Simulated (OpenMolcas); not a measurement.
**Excited-state calculation of OF2 (part 1 of 3)**

OF2 (oxygen difluoride), SMILES FOF, computed with CASPT2/ANO-RCC-VTZP, DKH2 (OpenMolcas 26.06).

The geometry comes from this level: PBE0-D4/def2-TZVP.

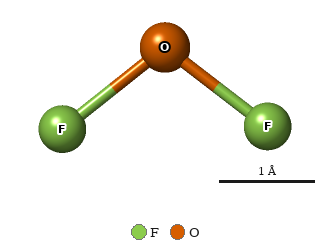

Figure 1. The input geometry (ball-and-stick view, seen at a tilt).

**The input**
```
* F2O CASPT2
&GATEWAY
Coord
3
bohr
F      1.80145702    -0.64243129     0.92269657
O      0.00098266     1.06563546     0.11723861
F     -1.80243967    -0.42322306    -1.03993518
Basis=ANO-RCC-VTZP
Group=NoSym
RICD
&SEWARD
&RASSCF
FileOrb=$CurrDir/step2.RasOrb
Spin=1
Nactel=6 0 0
Inactive=10
Ras2=6
CIRoot=3 3 1
Tight=1e-8 1e-5
OrbListing=Nothing
OrbAppear=Compact
&CASPT2
Multistate=all
NoMultistate
Imaginary=0.3
```

Hardware: 1 thread of Arm Neoverse V2, 24 GiB of memory available, shared host.

Command:
```bash
export MOLCAS_MEM=1860
pymolcas step3.inp > step3.log
```

**Log**
```
--- Start Module: gateway ---

                                              &GATEWAY

                       available to each process: 1.9 GB of memory, 1 thread

++    Symmetry information:
      ---------------------

                    Character Table for C1

                             E
                    a        1  x, y, xy, Rz, z, xz, Ry, yz, Rx, I
--

++    Basis set information:
      ----------------------

      Basis set label: F.ANO-RCC...4S3P2D1F.

      Electronic valence basis set:
      ------------------
      Associated Effective Charge   9.000000 au
      Associated Actual Charge      9.000000 au
      Nuclear Model: Point charge

      Shell  nPrim  nBasis  Cartesian Spherical Contaminant
         s      14       4        X
         p       9       3        X
         d       4       2                 X
         f       3       1                 X

      Basis set label: O.ANO-RCC...4S3P2D1F.

      Electronic valence basis set:
      ------------------
      Associated Effective Charge   8.000000 au
      Associated Actual Charge      8.000000 au
      Nuclear Model: Point charge

      Shell  nPrim  nBasis  Cartesian Spherical Contaminant
         s      14       4        X
         p       9       3        X
         d       4       2                 X
         f       3       1                 X

      Basis set label: F.ANO-RCC...4S3P2D1F.

      Electronic valence basis set:
      ------------------
      Associated Effective Charge   9.000000 au
      Associated Actual Charge      9.000000 au
      Nuclear Model: Point charge

      Shell  nPrim  nBasis  Cartesian Spherical Contaminant
         s      14       4        X
         p       9       3        X
         d       4       2                 X
         f       3       1                 X
--

++    Molecular structure info:
      -------------------------

                    ************************************************
                    **** Cartesian Coordinates / bohr, angstrom ****
                    ************************************************

     Center  Label                x              y              z                     x              y              z
        1      F1               1.801457      -0.642431       0.922697              0.953290      -0.339960       0.488270
        2      O2               0.000983       1.065635       0.117239              0.000520       0.563910       0.062040
        3      F3              -1.802440      -0.423223      -1.039935             -0.953810      -0.223960      -0.550310

                    ***************************************
                    *    InterNuclear Distances / bohr    *
                    ***************************************

               1 F1            2 O2            3 F3
    1 F1       0.000000
    2 O2       2.609207        0.000000
    3 F3       4.109507        2.609230        0.000000

                    *******************************************
                    *    InterNuclear Distances / angstrom    *
                    *******************************************

               1 F1            2 O2            3 F3
    1 F1       0.000000
    2 O2       1.380733        0.000000
    3 F3       2.174657        1.380745        0.000000

                    **************************************
                    *    Valence Bond Angles / degree    *
                    **************************************
                          Atom centers                 Phi
                      1 F1       2 O2       3 F3       103.90
--

            Nuclear Potential Energy             74.89932647 au

--- Stop Module: gateway /rc=_RC_ALL_IS_WELL_ ---

--- Start Module: seward ---

                                              &SEWARD

                       available to each process: 1.9 GB of memory, 1 thread

               SEWARD will generate:
                  Multipole Moment integrals up to order  2
                  Kinetic Energy integrals
                  Nuclear Attraction integrals (point charge)
                  One-Electron Hamiltonian integrals
                  Velocity integrals
                  Relativistic Douglas-Kroll-Hess integrals:
                    - Parametrization         : EXP
                    - DKH order of Hamiltonian: 2
                    - DKH order of Properties : 0
                         - multipole moment operators
                         - electric potential operators
                         - contact operators
                  Orbital angular momentum around ( -0.0001  -0.0593  -0.0065 )
                  Velocity quadrupole around ( -0.0001  -0.0593  -0.0065 )
                  Atomic mean-field integrals
                  RI decomposed two-electron repulsion integrals stored Cholesky style
                   - acCD auxiliary basis
                   - CD Threshold:   1.00E-04

                   Integrals are discarded if absolute value <: 1.00E-14
                   Integral cutoff threshold is set to       <: 1.00E-16

            Nuclear Potential Energy             74.89932647 au

      Basis set specifications :
      Symmetry species         a
      Basis functions           90

--- Stop Module: seward /rc=_RC_ALL_IS_WELL_ ---
--- Module seward spent 1 second ---

--- Start Module: rasscf ---

                                              &RASSCF

                       available to each process: 1.9 GB of memory, 1 thread

      Header of the ONEINT file:
      --------------------------

      OrdInt status: non-squared

      Cartesian coordinates in angstrom:
      -----------------------------------------------------
      No.  Label        X            Y            Z
      -----------------------------------------------------
       1   F1         0.95329000  -0.33996000   0.48827000
       2   O2         0.00052000   0.56391000   0.06204000
       3   F3        -0.95381000  -0.22396000  -0.55031000
      -----------------------------------------------------
      Nuclear repulsion energy =   74.89932647

++    Wave function specifications:
      -----------------------------

      Number of closed shell electrons          20
      Number of electrons in active shells       6
      Max number of holes in RAS1 space          0
      Max nr of electrons in RAS3 space          0
      Number of inactive orbitals               10
      Number of active orbitals                  6
      Number of secondary orbitals              74
      Spin quantum number                      0.0
      State symmetry                             1
--

++    Orbital specifications:
      -----------------------

      Symmetry species                           1
                                                 a
      Frozen orbitals                            0
      Inactive orbitals                         10
      Active orbitals                            6
      RAS1 orbitals                              0
      RAS2 orbitals                              6
      RAS3 orbitals                              0
      Secondary orbitals                        74
      Deleted orbitals                           0
      Number of basis functions                 90
--

++    CI expansion specifications:
      ----------------------------

      Number of CSFs                           175
      Number of spin combinations              210
      Number of determinants                   400
      Number of root(s) required                 3
      Root chosen for geometry opt.              3
      CI roots used                              1     2     3
      weights                                0.333 0.333 0.333
      highest root included in the CI            3
      max. size of the explicit Hamiltonian    175
--

++    Optimization specifications:
      ----------------------------

      RASSCF algorithm: LK RI/DF
      Maximum number of macro iterations       200
      Maximum number of SX iterations          100
      Threshold for RASSCF energy            1.000E-08
      Threshold for max MO rotation          1.000E-01
      Threshold for max BLB element          1.000E-04
      Level shift parameter                  5.000E-01
      Make Quasi-Newton update
--

      The MO-coefficients are taken from the file:
      step2.RasOrb
      Title: RASSCF average (pseudo-natural) orbitals

      Total molecular charge    0.00

      ************************************************************************************************************************
      *                                            Wave function control section                                             *
      ************************************************************************************************************************

                                         RASSCF iterations: Energy and convergence statistics
                                         ----------------------------------------------------

          iter iter root      energy       change     param      element    value   shift minimum  type update hh:mm:ss
 Nr of preliminary CI iterations:   1
        1   1    4    0  -273.75946461    0.00E+00   3.43E-05    7  36 1  3.53E-06   0.04   0.00    SX    NO    0:00:00
        2   1    4    0  -273.75946461   -1.62E-10   2.95E-05    8  14 1  1.41E-06   0.04   0.00    SX    NO    0:00:00
        3   1    3    0  -273.75946461   -9.04E-11   3.89E-05    8  14 1  9.15E-07   0.04   0.00    SX    NO    0:00:00
        4   1    4    0  -273.75946461   -1.30E-10  -5.08E-05   16  36 1 -7.89E-07   0.04   0.00    SX    NO    0:00:00
      Convergence after  4 iterations
        5   1    4    0  -273.75946461   -2.16E-10  -5.08E-05   16  36 1 -1.04E-06   0.04   0.00    SX    NO    0:00:00

      ************************************************************************************************************************
                                                      Wave function printout:
                       occupation of active orbitals, and spin coupling of open shells (u,d: Spin up or down)
      ************************************************************************************************************************

      Note: transformation to natural orbitals
      has been made, which may change the order of the CSFs.

      printout of CI-coefficients larger than  0.05 for root  1
      energy=    -273.918876
      conf/sym  111111     Coeff  Weight
             1  222000  -0.94981 0.90213
             5  2u2d00   0.10190 0.01038
             9  u220d0  -0.08917 0.00795
            29  202200   0.12391 0.01535
            31  202020   0.06883 0.00474
            36  ud2ud0  -0.18271 0.03338
            41  022200   0.08755 0.00767
            43  022020   0.10479 0.01098

      printout of CI-coefficients larger than  0.05 for root  2
      energy=    -273.691876
      conf/sym  111111     Coeff  Weight
             2  22ud00  -0.94298 0.88920
            17  2ud200  -0.10689 0.01142
            19  2ud020  -0.10633 0.01131
            24  u2dud0   0.19629 0.03853
            50  u2udd0  -0.08439 0.00712
            73  20ud20   0.05922 0.00351
            80  udu2d0  -0.11421 0.01304
            89  02ud20   0.13206 0.01744

      printout of CI-coefficients larger than  0.05 for root  3
      energy=    -273.667642
      conf/sym  111111     Coeff  Weight
             3  22u0d0  -0.94529 0.89358
            18  2udud0  -0.16486 0.02718
            23  u2d200   0.14150 0.02002
            25  u2d020   0.05151 0.00265
            47  2uudd0  -0.10459 0.01094
            72  20u2d0  -0.13357 0.01784
            81  udud20   0.12270 0.01506
            88  02u2d0  -0.08000 0.00640
            97  uudd20  -0.05066 0.00257

      Natural orbitals and occupation numbers for root  1
      sym 1:   1.919608   1.915143   1.995601   0.091638   0.076037   0.001973

      Natural orbitals and occupation numbers for root  2
      sym 1:   1.899392   1.965569   1.000000   0.997834   0.130226   0.006979

      Natural orbitals and occupation numbers for root  3
      sym 1:   1.950999   1.903005   1.000000   0.147861   0.995213   0.002922

      ************************************************************************************************************************
      *                                                    Final results                                                     *
      ************************************************************************************************************************

++    Final optimization conditions:
      ------------------------------

      Average CI energy                            -273.75946461
      RASSCF energy for state  3                   -273.66764243
      Super-CI energy                                -0.00000000
      RASSCF energy change                           -0.00000000
      Max change in MO coefficients               6.707E-05
      Max non-diagonal density matrix element    -5.083E-05
      Maximum BLB matrix element                 -1.037E-06
      (orbital pair  16,  36 in symmetry   1)
      Norm of electronic gradient            1.236E-01
--

      Final state energy(ies):
      ------------------------

::    RASSCF root number  1 Total energy:   -273.91887572
::    RASSCF root number  2 Total energy:   -273.69187568
::    RASSCF root number  3 Total energy:   -273.66764243
      Von Neumann Entropy (Root   1) =  0.51286

      Mulliken population analysis for root number:  1
      -----------------------------------------------

++    Molecular charges:
      ------------------

      Mulliken charges per centre
      ---------------------------

                F1      O2      F3
      Total    9.0774  7.8452  9.0774

      N-E     -0.0774  0.1548 -0.0774

      Total electronic charge=   26.000000

      Total            charge=   -0.000000
--

      Expectation values of various properties for root number:  1
      -----------------------------------------------------------

++    Molecular properties:
      ---------------------

      Charge (e):
                      =   -0.0000
      Dipole Moment (debye):
      Origin of the operator (angstrom)=   -0.0000   -0.0314   -0.0035
                   X=  2.0718E-04               Y=  2.1960E-01               Z=  2.4174E-02           Total=  2.2092E-01
      Quadrupole Moment (debye*angstrom):
      Origin of the operator (angstrom)=   -0.0000   -0.0314   -0.0035
                  XX= -1.4715E+01              XY= -8.9040E-03              XZ=  8.3975E-02              YY= -1.4375E+01
                  YZ=  4.9106E-02              ZZ= -1.4817E+01
      In traceless form (debye*angstrom)
                  XX= -1.1843E-01              XY= -1.3356E-02              XZ=  1.2596E-01              YY=  3.9052E-01
                  YZ=  7.3659E-02              ZZ= -2.7209E-01
--

      LoProp population analysis for root number:  1
      -----------------------------------------------

++    LoProp analysis:
      ----------------

++    Static properties:
      ------------------

      LoProp Charges per center

                   F1       O2       F3
      Nuclear      9.0000   8.0000   9.0000
      Electronic  -9.0979  -7.8042  -9.0979

      Total       -0.0979   0.1958  -0.0979
--

      Natural Bond Order analysis for root number:  1

++    Natural Bond Order analysis
      ---------------------------
      Based on LoProp computed density
      -------------------------------------------------------------------------------------
      Atom A       Atom B       Bond Order
      -------------------------------------------------------------------------------------
      NBO located      1.000 non-bonded electrons on atom F1
      NBO located      0.989 non-bonded electrons on atom F1
      NBO located      0.999 non-bonded electrons on atom O2
      NBO located      1.000 non-bonded electrons on atom F3
      NBO located      0.989 non-bonded electrons on atom F3
      The remaining    7.989 electrons are to be considered as diffuse
--

--

      Von Neumann Entropy (Root   2) =  1.38090

      Mulliken population analysis for root number:  2
      -----------------------------------------------

++    Molecular charges:
      ------------------

      Mulliken charges per centre
      ---------------------------

                F1      O2      F3
      Total    9.1296  7.7407  9.1297

      N-E     -0.1296  0.2593 -0.1297

      Total electronic charge=   26.000000

      Total            charge=   -0.000000
--

      Expectation values of various properties for root number:  2
      -----------------------------------------------------------

++    Molecular properties:
      ---------------------
```

Cost: the OpenMolcas run behind this (3 atoms in its input) took 11 s (wall time) on one thread of Arm Neoverse V2. The machine was shared with other jobs, which can slow a run.
